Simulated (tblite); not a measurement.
# GFN2-xTB run of C3H7BO (SMILES CB1OC1C)

Aim: a structure relaxation of C3H7BO. The job is set up through a Python script.

The calculation is run with tblite 0.8.0.

26 further runs of the same task are left out: 26 set aside as unsound or not needed.

## Step 1: The system as given

C3H7BO has 12 atoms, charge 0, and is taken as a singlet. SMILES: `CB1OC1C`. The shape is that of a PBE0-D4/def2-TZVP optimisation. The run starts from this shape.

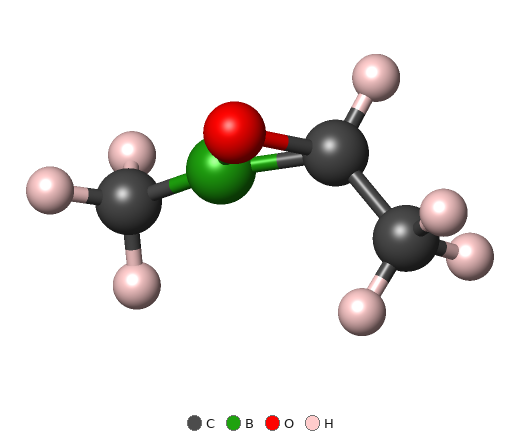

The structure, seen from a chosen angle (carbon dark grey, boron green, oxygen red, hydrogen pink).

## Step 2: A structure relaxation at GFN2-xTB

molecule.xyz reads:

```xyz
12
start geometry
C     -2.115400     0.231500     0.008900
B     -0.616500     0.286000     0.375000
O      0.162400     0.085400     1.440000
C      0.876400     0.454200     0.165400
C      1.795500    -0.603000    -0.363000
H     -2.747100    -0.028900     0.860100
H     -2.280800    -0.500400    -0.787600
H     -2.443000     1.195200    -0.392100
H      1.330900     1.439700     0.259300
H      1.297300    -1.571500    -0.440800
H      2.679000    -0.722300     0.271600
H      2.137900    -0.321100    -1.362700
```

xtb_job.py reads:

```python
import json
import numpy as np
from tblite.interface import Calculator
from tblite.interface import symbols_to_numbers
from scipy.optimize import minimize

symbols = list(map(str, np.loadtxt("molecule.xyz", skiprows=2, usecols=0, dtype=str, ndmin=1)))
numbers = np.array(symbols_to_numbers(symbols))
positions = np.loadtxt("molecule.xyz", skiprows=2, usecols=(1, 2, 3), ndmin=2) / 0.5291772

xtb = Calculator("GFN2-xTB", numbers, positions, charge=0, uhf=0)
xtb.set("verbosity", 0)
xtb.set("accuracy", 0.01)
last, frames, energies, grads = [None], [], [], []

def fun(x):
    xtb.update(x.reshape(-1, 3))
    last[0] = xtb.singlepoint(last[0])
    return float(last[0].get('energy')), last[0].get('gradient').ravel()

def show(x):
    e, g = fun(x)
    frames.append(x.reshape(-1, 3).tolist())
    energies.append(e)
    grads.append(g.reshape(-1, 3).tolist())
    print(f"{len(energies) - 1:4d} {e:16.9f} {np.abs(g).max():12.3e} {np.linalg.norm(g):12.3e}")

print("step      energy/Eh       max grad     grad norm")
show(positions.ravel())
opt = minimize(fun, positions.ravel(), jac=True, method="BFGS", callback=show, options={"gtol": 3e-05, "maxiter": 500})
print("converged:", opt.success, "-", opt.message)
fun(opt.x)
wfn = last[0]
final = opt.x.reshape(-1, 3)
print("final geometry (angstrom)")
for s, p in zip(symbols, final * 0.529177210903):
    print(f"{s:<2} {p[0]:12.6f} {p[1]:12.6f} {p[2]:12.6f}")
print(f"E(total): {wfn.get('energy') * 627.5095:.8f} kcal/mol")
eps = np.atleast_2d(wfn.get("orbital-energies")) * 27.211386
occ = np.atleast_2d(wfn.get("orbital-occupations"))
filled = occ.sum(axis=0) if eps.shape[0] == 1 else occ[0]
homo = np.nonzero(filled > 0.5)[0].max()
print(f"HOMO {eps[0, homo]:.4f} eV")
if homo + 1 < eps.shape[1]:
    print(f"LUMO {eps[0, homo + 1]:.4f} eV, gap {eps[0, homo + 1] - eps[0, homo]:.4f} eV")
mu = wfn.get("dipole") * 2.541746
print(f"Dipole moment: {np.linalg.norm(mu):.4f} D, components " + " ".join(f"{c:.4f}" for c in mu))
q = wfn.get("charges")
print("Charges:", " ".join(f"{s}{i + 1}={c:+.4f}" for i, (s, c) in enumerate(zip(symbols, q))))
out = {k: np.asarray(wfn.get(k)).tolist() for k in ("energy", "gradient", "charges", "dipole", "orbital-energies", "orbital-occupations")}
out.update(symbols=symbols, positions=(positions * 0.529177210903).tolist(), final=final.tolist(), frames=frames, step_energies=energies, grads=grads, success=bool(opt.success))
json.dump(out, open("results.json", "w"))
```

Launch:

```
$ python xtb_job.py
```

Output:

```text
step      energy/Eh       max grad     grad norm
   0    -15.281658462    1.981e-02    3.640e-02
   1    -15.282444237    8.687e-03    1.469e-02
   2    -15.282666528    6.714e-03    9.470e-03
   3    -15.282791200    2.931e-03    6.544e-03
   4    -15.282843953    2.687e-03    5.735e-03
   5    -15.282906305    2.816e-03    4.617e-03
   6    -15.282932737    1.431e-03    3.315e-03
   7    -15.282946469    8.880e-04    2.278e-03
   8    -15.282953993    8.043e-04    2.032e-03
   9    -15.282961539    9.114e-04    1.966e-03
  10    -15.282967183    6.243e-04    1.617e-03
  11    -15.282970489    3.817e-04    1.131e-03
  12    -15.282972267    3.302e-04    9.106e-04
  13    -15.282973627    2.612e-04    8.577e-04
  14    -15.282974799    2.964e-04    7.889e-04
  15    -15.282975736    2.494e-04    6.870e-04
  16    -15.282976507    3.081e-04    6.488e-04
  17    -15.282977275    3.201e-04    6.873e-04
  18    -15.282978143    2.832e-04    7.391e-04
  19    -15.282979106    3.612e-04    7.603e-04
  20    -15.282980138    3.807e-04    7.803e-04
  21    -15.282981295    3.288e-04    8.457e-04
  22    -15.282982674    2.980e-04    9.340e-04
  23    -15.282984236    3.285e-04    9.559e-04
  24    -15.282985710    2.960e-04    8.573e-04
  25    -15.282986848    2.725e-04    7.274e-04
  26    -15.282987704    3.750e-04    6.582e-04
  27    -15.282988420    3.501e-04    6.004e-04
  28    -15.282988968    2.160e-04    4.874e-04
  29    -15.282989302    1.787e-04    3.796e-04
  30    -15.282989531    1.390e-04    3.663e-04
  31    -15.282989809    1.699e-04    4.411e-04
  32    -15.282990241    2.349e-04    5.626e-04
  33    -15.282990886    2.683e-04    6.568e-04
  34    -15.282991592    3.135e-04    6.466e-04
  35    -15.282992306    2.475e-04    6.186e-04
  36    -15.282993045    3.011e-04    6.712e-04
  37    -15.282993948    3.590e-04    7.553e-04
  38    -15.282994910    3.419e-04    7.350e-04
  39    -15.282995689    2.627e-04    6.025e-04
  40    -15.282996248    2.373e-04    5.205e-04
  41    -15.282996726    1.962e-04    5.193e-04
  42    -15.282997183    1.853e-04    4.888e-04
  43    -15.282997529    1.495e-04    3.807e-04
  44    -15.282997739    1.309e-04    3.099e-04
  45    -15.282997908    1.298e-04    3.205e-04
  46    -15.282998113    1.059e-04    3.498e-04
  47    -15.282998314    1.108e-04    3.091e-04
  48    -15.282998441    1.012e-04    2.205e-04
  49    -15.282998513    8.815e-05    1.954e-04
  50    -15.282998588    6.748e-05    2.253e-04
  51    -15.282998696    1.030e-04    2.584e-04
  52    -15.282998800    9.327e-05    2.179e-04
  53    -15.282998858    5.450e-05    1.395e-04
  54    -15.282998887    4.951e-05    1.260e-04
  55    -15.282998921    6.022e-05    1.636e-04
  56    -15.282998979    7.514e-05    2.230e-04
  57    -15.282999078    1.166e-04    2.838e-04
  58    -15.282999236    1.552e-04    3.266e-04
  59    -15.282999424    1.656e-04    3.100e-04
  60    -15.282999533    1.274e-04    2.531e-04
  61    -15.282999663    1.182e-04    2.530e-04
  62    -15.282999790    1.543e-04    3.248e-04
  63    -15.282999991    1.945e-04    4.024e-04
  64    -15.283000279    1.795e-04    4.123e-04
  65    -15.283000489    1.125e-04    2.949e-04
  66    -15.283000606    8.165e-05    1.943e-04
  67    -15.283000668    6.490e-05    1.961e-04
  68    -15.283000745    9.761e-05    2.225e-04
  69    -15.283000840    9.759e-05    2.141e-04
  70    -15.283000910    6.130e-05    1.413e-04
  71    -15.283000938    5.515e-05    8.589e-05
  72    -15.283000949    4.045e-05    7.691e-05
  73    -15.283000960    3.124e-05    7.589e-05
  74    -15.283000973    2.495e-05    6.649e-05
converged: True - Optimization terminated successfully.
final geometry (angstrom)
C     -2.117790     0.229956    -0.005519
B     -0.613881     0.274867     0.414366
O      0.198079     0.088612     1.441122
C      0.875284     0.459757     0.186339
C      1.794924    -0.603704    -0.369871
H     -2.771116    -0.029878     0.822745
H     -2.272219    -0.498693    -0.798190
H     -2.437687     1.191794    -0.399563
H      1.350860     1.432775     0.286556
H      1.289843    -1.566819    -0.394266
H      2.696477    -0.700246     0.234113
H      2.083826    -0.333622    -1.383733
E(total): -9590.22829882 kcal/mol
HOMO -10.4975 eV
LUMO -5.2464 eV, gap 5.2511 eV
Dipole moment: 1.6778 D, components -0.7771 0.1339 -1.4809
Charges: C1=-0.1909 B2=+0.3408 O3=-0.3461 C4=+0.0021 C5=-0.1098 H6=+0.0531 H7=+0.0554 H8=+0.0542 H9=+0.0189 H10=+0.0383 H11=+0.0447 H12=+0.0393
```

Wall time 1.4 s (1 thread of Intel Xeon at 2.70GHz, shared host).

The path in brief:

| step | energy from the first frame kept (eV) | largest force (eV/Å) |
| --- | --- | --- |
| 0 | 0.0000 | 1.0938 |
| 3 | -0.0308 | 0.1891 |
| 6 | -0.0347 | 0.0852 |
| 9 | -0.0355 | 0.0511 |
| 12 | -0.0358 | 0.0226 |
| 15 | -0.0358 | 0.0147 |
| 18 | -0.0359 | 0.0174 |
| 21 | -0.0360 | 0.0181 |
| 24 | -0.0361 | 0.0185 |
| 27 | -0.0362 | 0.0185 |
| 30 | -0.0362 | 0.0081 |
| 33 | -0.0363 | 0.0177 |
| 36 | -0.0363 | 0.0159 |
| 39 | -0.0364 | 0.0141 |
| 42 | -0.0364 | 0.0132 |
| 45 | -0.0364 | 0.0076 |
| 48 | -0.0365 | 0.0057 |
| 51 | -0.0365 | 0.0067 |
| 54 | -0.0365 | 0.0029 |
| 57 | -0.0365 | 0.0073 |
| 60 | -0.0365 | 0.0068 |
| 63 | -0.0365 | 0.0114 |
| 66 | -0.0365 | 0.0045 |
| 69 | -0.0365 | 0.0053 |
| 72 | -0.0365 | 0.0022 |
| 74 | -0.0365 | 0.0016 |

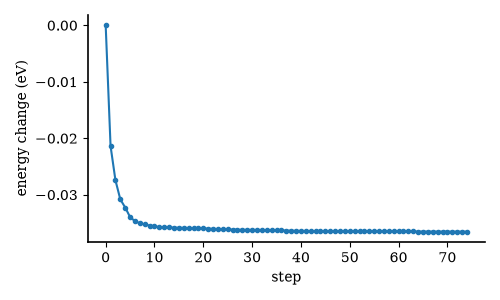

Energy along the run.

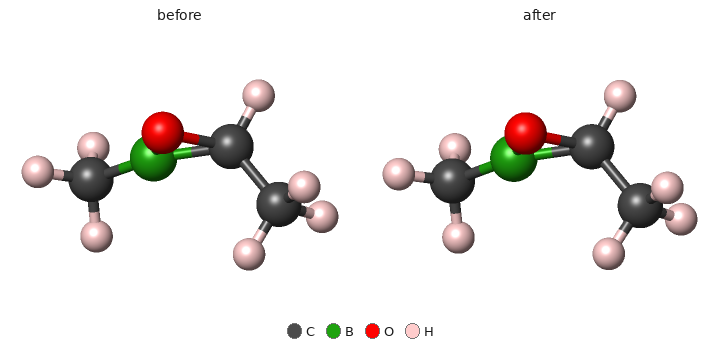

Before and after, at one scale.

After the run. Bond lengths: C1–B2 1.562 Å, B2–O3 1.322 Å, B2–C4 1.518 Å, O3–C4 1.473 Å, C4–C5 1.512 Å, C1–H6 1.086 Å, C1–H7 1.088 Å, C1–H8 1.088 Å, C4–H9 1.088 Å, C5–H10 1.088 Å, C5–H11 1.089 Å, C5–H12 1.088 Å. Some angles: C1–B2–O3 142.7°, C1–B2–C4 155.2°, O3–B2–C4 62.1°, B2–O3–C4 65.5°, B2–C4–O3 52.4°, B2–C4–C5 124.5°, O3–C4–C5 114.6°, B2–C1–H6 112.4°, B2–C1–H7 110.6°, B2–C1–H8 110.8°.

## Step 3: Outcome

Level: GFN2-xTB.

| quantity | value |
| --- | --- |
| total energy at the end | -15.28300 Eh |
| dipole moment | 1.68 D |
| HOMO energy | -10.50 eV |
| LUMO energy | -5.25 eV |
| HOMO–LUMO gap | 5.25 eV |

What this shows: At the final geometry: Bond lengths: C1–B2 1.562 Å, B2–O3 1.322 Å, B2–C4 1.518 Å, O3–C4 1.473 Å, C4–C5 1.512 Å, C1–H6 1.086 Å, C1–H7 1.088 Å, C1–H8 1.088 Å, C4–H9 1.088 Å, C5–H10 1.088 Å, C5–H11 1.089 Å, C5–H12 1.088 Å. Some angles: C1–B2–O3 142.7°, C1–B2–C4 155.2°, O3–B2–C4 62.1°, B2–O3–C4 65.5°, B2–C4–O3 52.4°, B2–C4–C5 124.5°, O3–C4–C5 114.6°, B2–C1–H6 112.4°, B2–C1–H7 110.6°, B2–C1–H8 110.8°. The optimisation took 74 steps and changed the energy by -0.037 eV. Mulliken charges run from -0.35 on O3 to +0.34 on B2.
